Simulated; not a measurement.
# Single-point calculation, with input and output: La$_{3}$In

The run: single-point calculation of La$_{3}$In (Pm-3m, 4 atoms in the cell). Method and program: DFT, RPBE, plane waves, PAW, no spin polarisation.

The structure was built on a prototype by a generator; it need not be a known phase. Figures and captions count atoms from 1; the log counts them from 0 in places.

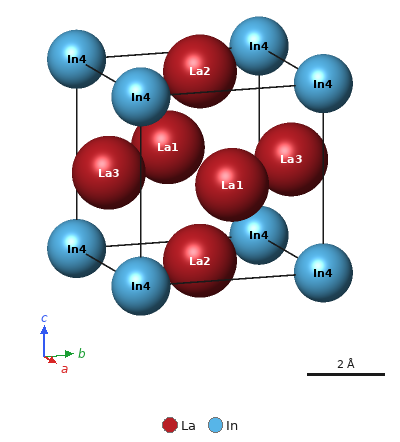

The input geometry (spheres-only view of the cell of the calculation, seen slightly off an axis; atoms are numbered from 1 in the order of the input). An atom can appear more than once, as a periodic image.

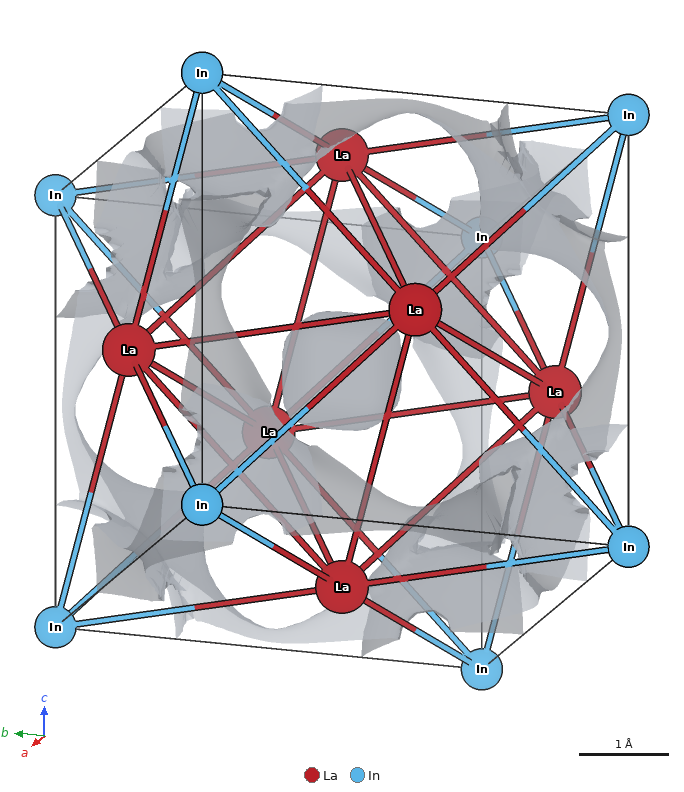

Isosurface of the ELF at 0.4 (grey), seen at an oblique angle. Core shells and regions of very low density are left out. Sticks mark near contacts. The outline is the cell set on symmetry axes. Values along the shortest contacts: La–La (3.60 Å): the ELF is about 0.10 at the midpoint; no localised pair between them. La–In (3.60 Å): the ELF is about 0.25 at the midpoint (no localised pair between them). The fields are those of the smooth PAW valence density.

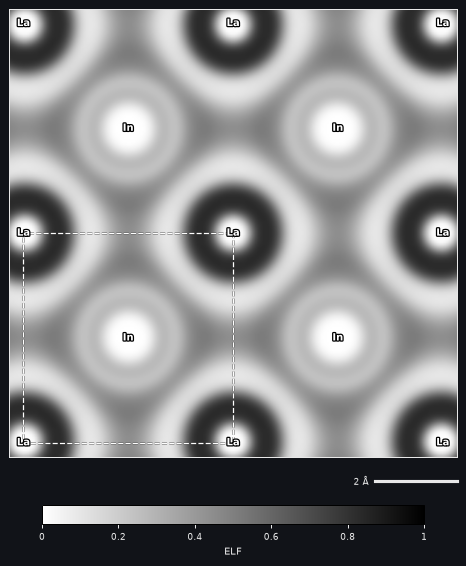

Electron localisation function on the (100) plane of the conventional cell. The section cuts through La and In sites. La–In (3.60 Å): the ELF is about 0.25 at the midpoint; no localised pair between them. The strong features right at La lie inside the PAW spheres (semicore, d or f shells) and say nothing about bonding.

The input and output of the run follow.

### Input file
```yaml
crystal:
  lattice:
    - [5.085402317, 0.0, 0.0]
    - [0.0, 5.085402317, 0.0]
    - [0.0, 0.0, 5.085402317]
  atoms:
    - { symbol: La, position: [0.0, 0.5, 0.5] }
    - { symbol: La, position: [0.5, 0.5, 0.0] }
    - { symbol: La, position: [0.5, 0.0, 0.5] }
    - { symbol: In, position: [0.0, 0.0, 0.0] }
basis:
  ecutwfc: 500
  ecutrho_ratio: 4
kpoints:
  mp_grid: { grid: [8, 8, 8] }
hamiltonian:
  xc: rpbe
scf:
  occupations: { method: gaussian, width: 0.05 }
output:
  forces: true
  stress: true
  write_density: true
  write_potential: true
  elf: true
  volumetric_format: npy
accuracy: high
```

Launched with:
```bash
dft run input.yaml --threads 4 --pin off --max-ram 9216MiB --backend cpu --events-out ev --progress --plain --runs-dir out
```

### What the program printed
```
Engine: dft, aarch64-unknown-linux-gnu
Pseudopotentials: kind: paw
Pseudopotential: La, paw, valence charge 11, recommended cutoff 420 eV (normal), La.paw
Pseudopotential: In, paw, valence charge 13, recommended cutoff 420 eV (normal), In.paw
Functional definition: RPBE
  parameter kappa = 0.804
  parameter beta = 0.06672455060314922
  exchange = rpbe_x(kappa = kappa, mu = beta*pi^2/3)
  correlation = pbe_c(beta = beta)
Crystal: 4 atoms, lattice volume = 131.515 Å³
Basis set: ecut = 500 eV, 3287 PW (Γ), exchange–correlation on 90×90×90 points (8 copies of the dense FFT grid, shifted against one another)
Bands: 28, of which v1, the nominal top of the filled ones, is band 23 counted from 1 (22 counted from 0)
Symmetry: 48 space group operations
Space group: Pm-3m (ITA 221), of the structure as read, at distance tolerance 5.1e-5 Å
k-points: 35 of 512
Non-local potential: La, projectors of the file, l = 0: 3, l = 1: 2, l = 2: 2, l = 3: 3
Non-local potential: In, projectors of the file, l = 0: 2, l = 1: 2, l = 2: 2, l = 3: 2
PAW form: soft (Blöchl's): semilocal exchange-correlation on the pseudo side does not see the compensation charge
PAW frozen core: La, regenerated for the run's functional, and the local potential with it (the file was generated under x = pbe(κ = 0.804, μ = 0.2195149727645171), c = pbe(β = 0.06672455060314922))
PAW frozen core: In, regenerated for the run's functional, and the local potential with it (the file was generated under x = pbe(κ = 0.804, μ = 0.2195149727645171), c = pbe(β = 0.06672455060314922))
PAW one-centre angular grid: La, 590 points (default); XC on 64 Gauss nodes
PAW one-centre angular grid: In, 590 points (default); XC on 64 Gauss nodes
Initial density: superposition of atomic densities (neutral atoms: chi_scale 0, normalization atom), corrected by the library's trained network
Initial wavefunctions: pseudopotential atomic-orbital guess
Functional: x = rpbe, c = pbe(β = 0.06672455060314922)
SCF iter   1: F=—  HF=-24386.676719 eV  |F-HF|=—  |Δ(HF+E_count)|=         —  Δρ=4.79e-3  dr2=6.57e-2  ethr=1.77e-3  ⟨swp⟩=5.9  Hψ=4628  notcnv=0
preconditioner: auto → Kerker (q_TF=auto, 2.290 Å⁻¹)  [metal: Δε(μ)=0.030 eV  Ē_g=12.171 eV  σ=0.050 eV  W_gap=0.32  n_scr=26 (ndim 8)  ℏωp=20.5 eV  f_vac=0.000  D(μ)=6.52/eV (n_scr^D=56)]
SCF iter   2: F=—  HF=-24386.666723 eV  |F-HF|=—  |Δ(HF+E_count)|=   1.00e-2  Δρ=2.99e-3  dr2=2.92e-2  ethr=1.43e-4  ⟨swp⟩=1.8  Hψ=1316  notcnv=0  defer=5
SCF iter   3: F=—  HF=-24386.661241 eV  |F-HF|=—  |Δ(HF+E_count)|=   5.48e-3  Δρ=6.63e-4  dr2=7.86e-4  ethr=6.34e-5  ⟨swp⟩=2.5  Hψ=1317  notcnv=0  defer=5
SCF iter   4: F=—  HF=-24386.661150 eV  |F-HF|=—  |Δ(HF+E_count)|=   9.08e-5  Δρ=2.75e-4  dr2=1.33e-4  ethr=1.71e-6  ⟨swp⟩=2.0  Hψ=1629  notcnv=0  defer=5
SCF iter   5: F=—  HF=-24386.661151 eV  |F-HF|=—  |Δ(HF+E_count)|=   1.25e-6  Δρ=4.87e-5  dr2=3.05e-6  ethr=2.90e-7  ⟨swp⟩=2.5  Hψ=1488  notcnv=0  defer=5
SCF iter   6: F=—  HF=-24386.661160 eV  |F-HF|=—  |Δ(HF+E_count)|=   9.05e-6  Δρ=7.80e-6  dr2=8.20e-8  ethr=2.17e-10  ⟨swp⟩=13.1  Hψ=9154  notcnv=0
iter 7 met the thresholds in force, and the SCF goes on for the forces or the stress (scf.convergence.dr2_threshold)
SCF iter   7: F=-24386.661160 eV  HF=-24386.661160 eV  |F-HF|=2.84e-9  |Δ(HF+E_count)|=   5.05e-8  Δρ=2.49e-6  dr2=8.09e-9  ethr=1.78e-10  ⟨swp⟩=6.4  Hψ=6481  notcnv=0
SCF iter   8: F=—  HF=-24386.661160 eV  |F-HF|=—  |Δ(HF+E_count)|=   4.21e-9  Δρ=4.94e-7  dr2=2.90e-10  ethr=1.76e-11  ⟨swp⟩=2.0  Hψ=1648  notcnv=0
SCF iter   9: F=-24386.661160 eV  HF=-24386.661160 eV  |F-HF|=1.46e-11  |Δ(HF+E_count)|=  1.60e-10  Δρ=6.84e-8  dr2=3.35e-12  ethr=1.00e-12  ⟨swp⟩=6.9  Hψ=5365  notcnv=0
SCF 1 converged in 9 iterations: F = -24386.661160 eV  dr2 = 3.35e-12
  greatest PAW one-centre occupation: 0.979 electrons in one spin orbital (limit 2), on the In atom at site 3 (counted from 0), in its partial waves of l = 2
SCF converged after 9 iterations
Free energy (F): -24386.661160 eV
Harris-Foulkes:  -24386.661160 eV  (|F-HF|=1.46e-11)
Internal energy: -24386.652868 eV  (E = F + TS)
E sigma→0 (E₀):  -24386.657014 eV
Entropy (-TS):   -0.008293 eV (-2.073 meV/atom)
Fermi energy:    11.436598 eV
--- Per-component energies (eV) ---
  E_band       = -124.147507
  E_kinetic    = 823.526375
  E_local      = -2117.337636  (includes V_loc(G=0)·N_el)
  E_nonlocal   = 647.181481
  E_hartree    = 776.912140
  E_xc         = -635.837613
  E_vxc        = -543.256988  (∫ρ·V_xc dr)
  E_paw        = -20437.592469  (= ΣΔE_a)
  E_vpaw       = -488.085019  (= ΣTr[D̂ρ^β])
  E_aug_tail   = 0.000009  (compensation charges beyond the density's cutoff)
  E_ewald      = -3443.404004
  E_core_change = -0.101150  (= ΣΔE_core)
  E_smearing   = -0.008293  (= −TS)
  E_closure    = -0.000000  (closes the sum)
  Σ components = -24386.661160   (vs F -24386.661160, Δ=0.00e0)
--- Forces (eV/Å), atoms counted from 1 ---
  atom   1  La     0.00000000     0.00000000     0.00000000
  atom   2  La    -0.00000000    -0.00000000     0.00000000
  atom   3  La    -0.00000000    -0.00000000     0.00000000
  atom   4  In    -0.00000000     0.00000000    -0.00000000
  max |Σ_I F_I| component: 1.09e-29 eV/Å
--- Stress (GPa, compression-positive) ---
        1.279251      -0.000000       0.000000
       -0.000000       1.279251       0.000000
        0.000000       0.000000       1.279251
  P = ⅓ Tr σ = 1.2793 GPa (12.793 kbar)
--- Band table (eV; the first three rows and the last of 35) ---
  k-point 0: bands = ["-21.4528", "-21.1455", "-21.1455", "-5.6968", "-5.6968", "-5.6968", "-4.8705", "-4.8705", "-4.8705", "-4.4410", "-4.4410", "-4.4410", "-2.3756", "-2.3756", "-2.3756", "-2.3664", "-2.3664", "5.6279", "8.8208", "10.5518", "10.5518", "10.5902", "10.5902", "10.5902", "12.2104", "12.2104", "12.2104", "12.8192"]
  k-point 1: bands = ["-21.4427", "-21.1561", "-21.1453", "-5.6722", "-5.6722", "-5.6595", "-4.8835", "-4.8835", "-4.8795", "-4.5021", "-4.4623", "-4.4623", "-2.3755", "-2.3707", "-2.3707", "-2.3648", "-2.3623", "5.7439", "8.9657", "10.4035", "10.6264", "10.6367", "10.6367", "10.6996", "12.1163", "12.1645", "12.1645", "12.7747"]
  k-point 2: bands = ["-21.4144", "-21.1854", "-21.1449", "-5.6055", "-5.6055", "-5.5501", "-4.9234", "-4.9234", "-4.9009", "-4.6681", "-4.5122", "-4.5122", "-2.3753", "-2.3611", "-2.3587", "-2.3587", "-2.3527", "6.0600", "9.3516", "9.9243", "10.7099", "10.7099", "10.7227", "11.1138", "12.1443", "12.1661", "12.1661", "12.6511"]
  k-point 34: bands = ["-21.2459", "-21.2459", "-21.2459", "-6.1521", "-5.5918", "-5.5918", "-5.5918", "-4.4851", "-4.4851", "-4.4426", "-4.4426", "-4.4426", "-2.3743", "-2.3743", "-2.3743", "-2.3528", "-2.3528", "6.1387", "10.3414", "10.3414", "10.3414", "11.6656", "11.6656", "11.6656", "12.6320", "12.8288", "12.8288", "12.8288"]
```

### File rho_z.tsv
```
# z_ang	rho[e/angstrom^3]
# format = dft-planar-average/11
# lattice	5.085402317	0.000000000	0.000000000
# lattice	0.000000000	5.085402317	0.000000000
# lattice	0.000000000	0.000000000	5.085402317
# sites	4
# site	57	0.000000000	2.542701158	2.542701158
# site	57	2.542701158	2.542701158	0.000000000
# site	57	2.542701158	0.000000000	2.542701158
# site	49	0.000000000	0.000000000	0.000000000
0.000000	7.081556e-1
0.113009	6.869519e-1
0.226018	6.289650e-1
0.339027	5.478000e-1
0.452036	4.583960e-1
0.565045	3.724478e-1
0.678054	2.974139e-1
0.791063	2.370480e-1
0.904072	1.921087e-1
1.017080	1.614904e-1
1.130089	1.437242e-1
1.243098	1.379653e-1
1.356107	1.442821e-1
1.469116	1.636422e-1
1.582125	1.970193e-1
1.695134	2.433707e-1
1.808143	2.979525e-1
1.921152	3.528975e-1
2.034161	4.003943e-1
2.147170	4.361302e-1
2.260179	4.600810e-1
2.373188	4.744492e-1
2.486197	4.812046e-1
2.599206	4.812046e-1
2.712215	4.744492e-1
2.825224	4.600810e-1
2.938232	4.361302e-1
3.051241	4.003943e-1
3.164250	3.528975e-1
3.277259	2.979525e-1
3.390268	2.433707e-1
3.503277	1.970193e-1
3.616286	1.636422e-1
3.729295	1.442821e-1
3.842304	1.379653e-1
3.955313	1.437242e-1
4.068322	1.614904e-1
4.181331	1.921087e-1
4.294340	2.370480e-1
4.407349	2.974139e-1
4.520358	3.724478e-1
4.633367	4.583960e-1
4.746375	5.478000e-1
4.859384	6.289650e-1
4.972393	6.869519e-1
```

### File v_z.tsv
```
# z_ang	v_es[eV]	v_tot[eV]
# format = dft-planar-average/11
# xc	rpbe
# density_cutoff_ev	2000
# datasets	La=:simpson_from_first_knot:soft:shift=449926	In=:simpson_from_first_knot:soft:shift=387462
# lattice	5.085402317	0.000000000	0.000000000
# lattice	0.000000000	5.085402317	0.000000000
# lattice	0.000000000	0.000000000	5.085402317
# sites	4
# site	57	0.000000000	2.542701158	2.542701158
# site	57	2.542701158	2.542701158	0.000000000
# site	57	2.542701158	0.000000000	2.542701158
# site	49	0.000000000	0.000000000	0.000000000
0.000000	2.133273e0	-9.254990e0
0.113009	2.206231e0	-9.129598e0
0.226018	2.471643e0	-8.708112e0
0.339027	3.018198e0	-7.904639e0
0.452036	3.902750e0	-6.664003e0
0.565045	5.103295e0	-5.024099e0
0.678054	6.512946e0	-3.127683e0
0.791063	7.939070e0	-1.216727e0
0.904072	9.160602e0	4.389113e-1
1.017080	9.989821e0	1.620618e0
1.130089	1.039828e1	2.251501e0
1.243098	1.045881e1	2.360677e0
1.356107	1.019866e1	1.975384e0
1.469116	9.602725e0	1.095788e0
1.582125	8.622506e0	-2.710531e-1
1.695134	7.215209e0	-2.108018e0
1.808143	5.511842e0	-4.262130e0
1.921152	3.763018e0	-6.438973e0
2.034161	2.231954e0	-8.331552e0
2.147170	1.104497e0	-9.736851e0
2.260179	4.281594e-1	-1.060275e1
2.373188	1.312760e-1	-1.101786e1
2.486197	5.406194e-2	-1.115460e1
2.599206	5.406194e-2	-1.115460e1
2.712215	1.312760e-1	-1.101786e1
2.825224	4.281594e-1	-1.060275e1
2.938232	1.104497e0	-9.736851e0
3.051241	2.231954e0	-8.331552e0
3.164250	3.763018e0	-6.438973e0
3.277259	5.511842e0	-4.262130e0
3.390268	7.215209e0	-2.108018e0
3.503277	8.622506e0	-2.710531e-1
3.616286	9.602725e0	1.095788e0
3.729295	1.019866e1	1.975384e0
3.842304	1.045881e1	2.360677e0
3.955313	1.039828e1	2.251501e0
4.068322	9.989821e0	1.620618e0
4.181331	9.160602e0	4.389113e-1
4.294340	7.939070e0	-1.216727e0
4.407349	6.512946e0	-3.127683e0
4.520358	5.103295e0	-5.024099e0
4.633367	3.902750e0	-6.664003e0
4.746375	3.018198e0	-7.904639e0
4.859384	2.471643e0	-8.708112e0
4.972393	2.206231e0	-9.129598e0
```

### Summary

| quantity | value |
| --- | --- |
| outcome | converged |
| space group (tolerance 0.01 Å) | Pm-3m (221) |
| electrons treated | 46 |
| free energy | −24386.6612 eV |
| Fermi energy | 11.437 eV |
| pressure | 1.28 GPa |
| largest force (length of the vector) | under 0.001 eV/Å |
| hardware | 4 threads of Arm Neoverse V2, 24 GiB of memory available, shared host |
| wall time | 5.3 s (CPU time 20 s) |
| peak memory | 0.59 GiB |

### Notes

Settings chosen away from the usual ones: accuracy = "high", hamiltonian.xc = "rpbe".
